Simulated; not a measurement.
## Electronic structure of C₄H₉NSi₂ (SMILES N#C[C@H]1C[SiH2]C[SiH2]1) in real space

```xyz
16

C    -1.9938    1.1496    1.5617
C    -0.8047    0.3187    1.6343
C    -0.5888   -0.4974    0.3271
C     0.8449    2.0734   -0.0288
N    -2.9146    1.8572    1.4617
Si    0.0280    0.6876   -1.0447
Si    0.7366    1.4781    1.7544
H    -0.8866   -0.3377    2.5194
H    -1.4984   -1.0525    0.0433
H     0.1961   -1.2510    0.5161
H    -1.1003    1.2055   -1.8724
H     1.0021   -0.0108   -1.9367
H     1.8796    2.2809   -0.3456
H     0.2708    3.0091   -0.1429
H     0.5609    2.5399    2.7856
H     1.9024    0.6106    2.1073
```

Geometry: r2SCAN-D4/def2-SVP.

The calculation used an electronic-structure code, isolated molecule in a Gaussian basis; Kohn-Sham density functional theory, functional PBE0.

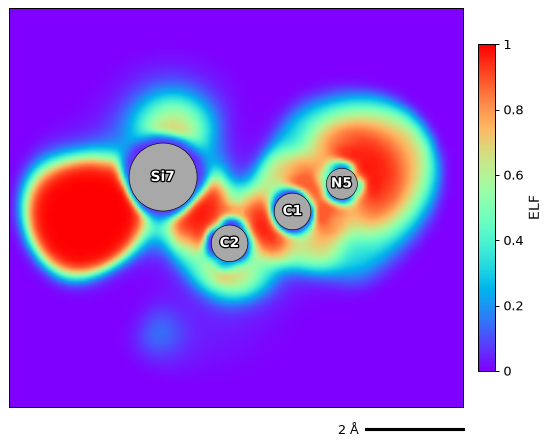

Figure 1. ELF on the plane of atoms C1, C2 and Si7. Grey discs cover the atomic cores.

**Describe what can be read from this map.**

- The plane passes through C, N and Si nuclei.
- C–N (1.17 Å): the ELF peaks at about 0.85 between the atoms; a multiple bond.
- C–C (1.45 Å): the ELF peaks at about 0.95 between the atoms, as expected for a covalent bond.
- C–Si (1.93 Å): the ELF peaks at about 0.95 between the atoms: a shared electron pair.
- The ELF also peaks beside N5, away from the bonds: lone-pair regions.

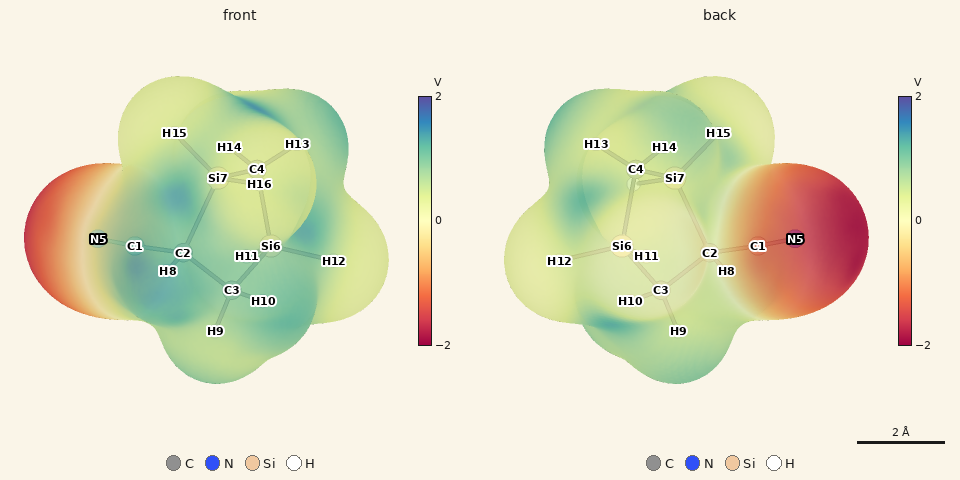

Figure 2. The molecular electrostatic potential painted on the density surface at 0.002 e/bohr³, seen from the front and from behind; red is negative and blue positive.

**Which sites attract a positive test charge, and which a negative one?**

A positive charge is drawn to the negative regions and a negative charge to the positive ones. The most negative region (about −1.9 V, or −44 kcal/mol for a unit charge) lies over N5, the most positive (about +1.4 V, or +32 kcal/mol for a unit charge) over Si6, Si7 and H8. N5 is a likely acceptor of a hydrogen bond.

**What dipole moment does the calculation give?**

Its dipole moment is 3.96 D.

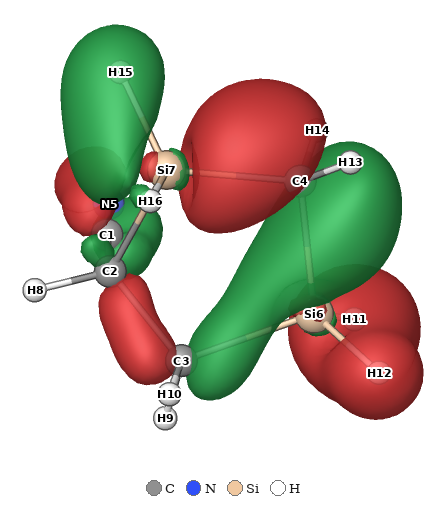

Figure 3. The HOMO−1 at ±0.1 Å⁻³ᐟ² (green and red are the two phases), seen at a tilt.

**What is the character of this orbital?**

By Hirshfeld shares it lies mainly on C4 (about 30 %), Si6 (about 20 %), Si7 (about 15 %) and H11 (about 10 %). Its energy is −8.90 eV.

Time and hardware: the run behind this (16 atoms in its input) took 16 s on 2 threads of Intel Xeon at 2.7 GHz. Command: `dft run input.yaml --threads 2 --pin off --max-ram 5220MiB --events-out events.jsonl --progress --plain --runs-dir runs`. The host was shared, so the time is rough. The program was a development build.
